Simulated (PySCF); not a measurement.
## Run report: C₂H₃F₃O, excited-state calculation

The run: excited-state calculation of C₂H₃F₃O (2,2,2-trifluoroethanol). Method and program: TDDFT CAM-B3LYP/def2-SVPD, vertical, IEF-PCM chloroform (non-equilibrium linear response), core orbitals frozen in the response (PySCF 2.14.0).

The geometry comes from this level: PBE0-D3(BJ)/def2-SVP. It belongs to a series of runs on one base structure; here: solvent chloroform.

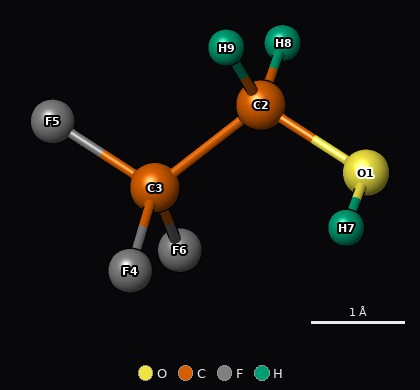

Figure 1. The structure as given in the input (ball-and-stick view, seen at a tilt; atoms are numbered from 1 in the order of the input).

### Key numbers

| quantity | value |
| --- | --- |
| outcome | converged |
| total energy | −452.344344 hartree |
| HOMO | −10.33 eV |
| LUMO | 1.22 eV |
| dipole moment | 1.99 D |
| mean polarisability | 39.00 a.u. |
| lowest excitation | 7.89 eV |
| hardware | 1 CPU thread, shared host |
| wall time | 36 s |
| peak memory | 0.74 GiB |

### Input file
```
{"job": {"kind": "uv", "xc": "CAM-B3LYP", "basis": "def2-SVPD", "solvent": "chloroform", "nstates": 6, "ntriplets": 0}, "charge": 0, "multiplicity": 1}
O     -1.219296    -1.026951     0.211270
C     -0.457172     0.086741     0.534338
C      0.797524     0.177879    -0.307705
F      0.475082     0.192136    -1.612046
F      1.467971     1.299000    -0.040215
F      1.617090    -0.851282    -0.112894
H     -1.474275    -0.956120    -0.715884
H     -0.150598     0.004143     1.587221
H     -0.994309     1.047521     0.414361
```

The first line tells a small driver script what to run in PySCF; the rest is the geometry in Å.

Launched with:
```bash
OMP_NUM_THREADS=1 python <driver script> task.json out
```

### Output
```
coarse grid: 8376 points
cycle   1  E = -452.0912771894  dE =  1.005e+00  |g| = 1.012e+00  |ddm| = 3.404e+00
cycle   2  E = -452.0089851428  dE =  8.229e-02  |g| = 1.284e+00  |ddm| = 1.745e+00
cycle   3  E = -452.2768673188  dE = -2.679e-01  |g| = 5.410e-02  |ddm| = 9.408e-01
cycle   4  E = -452.2773156361  dE = -4.483e-04  |g| = 2.391e-02  |ddm| = 7.440e-02
cycle   5  E = -452.2774165143  dE = -1.009e-04  |g| = 7.430e-03  |ddm| = 2.563e-02
cycle   6  E = -452.2774255748  dE = -9.061e-06  |g| = 2.399e-03  |ddm| = 7.725e-03
final grid: 84552 points
cycle   7  E = -452.3443414736  dE = -2.776e-05  |g| = 3.763e-03  |ddm| = 3.925e-02
cycle   8  E = -452.3443405934  dE =  8.802e-07  |g| = 4.541e-03  |ddm| = 6.665e-03
cycle   9  E = -452.3443440364  dE = -3.443e-06  |g| = 2.019e-04  |ddm| = 3.146e-03
cycle  10  E = -452.3443440433  dE = -6.985e-09  |g| = 1.321e-04  |ddm| = 3.556e-04
cycle  11  E = -452.3443440471  dE = -3.803e-09  |g| = 2.442e-05  |ddm| = 1.514e-04
cycle  12  E = -452.3443440472  dE = -1.019e-10  |g| = 9.319e-06  |ddm| = 2.472e-05
```

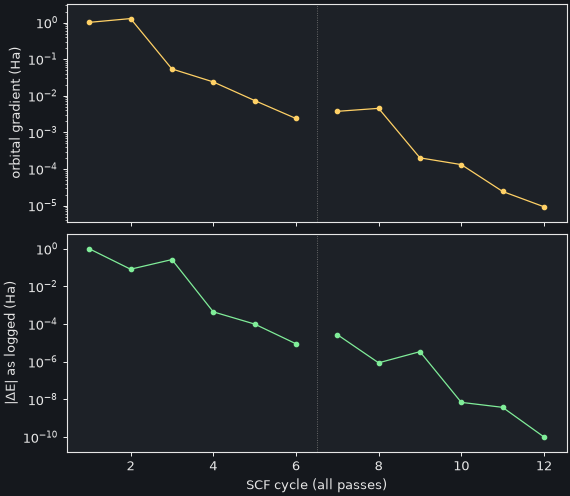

Figure 2. Convergence of the self-consistent field: orbital gradient and size of the energy change against the SCF cycle. The dotted line marks the change from a coarse to the final integration grid. The first 6 cycles use a coarse grid, the final grid takes over at cycle 7, and the field converges after 12 cycles in all.

```
converged SCF energy = -452.3443440472

Static polarisability (au): isotropic 39.002, principal 37.752 38.199 41.055

Singlet excitations
state   eV       nm        f      main configurations
  1   7.8862    157.2   0.00843   H->L 0.82, H->L+1 0.14
  2   9.2004    134.8   0.03440   H->L+1 0.62, H->L+2 0.23, H->L 0.09
  3   9.4299    131.5   0.01110   H-1->L 0.83, H-1->L+1 0.10
  4   9.5608    129.7   0.01996   H->L+3 0.54, H->L+2 0.21
  5   9.7762    126.8   0.04625   H->L+2 0.41, H->L+3 0.29, H->L+1 0.09
  6  10.4006    119.2   0.00158   H->L+4 0.62, H->L+6 0.14
```

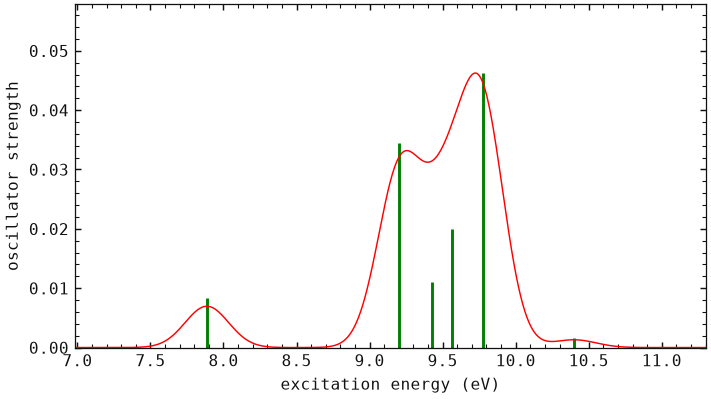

Figure 3. Computed excitations as sticks (degenerate states added up, dark ones marked on the axis), with a Gaussian envelope of 0.35 eV full width at half maximum, scaled to the tallest. Of the 6 states the lowest lies at 7.89 eV (f = 0.008); the strongest line is at 9.78 eV, or 127 nm (f = 0.046).

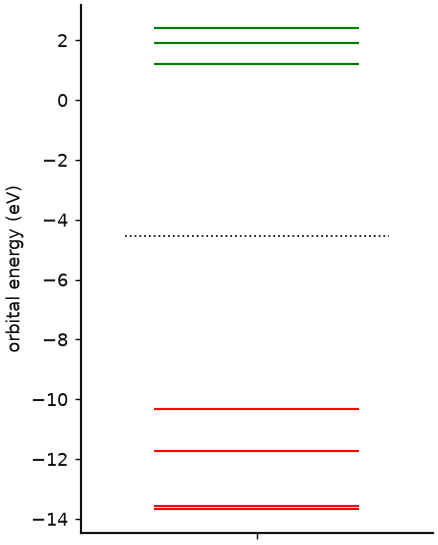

Figure 4. Orbital energies near the frontier; the dotted line parts filled from empty levels, and levels within 0.02 eV of each other stand side by side. Highest filled −10.33 eV, lowest empty 1.22 eV, 11.55 eV apart.

Hardware: one thread of Intel Xeon at 2.5 GHz. The machine was shared with other jobs.
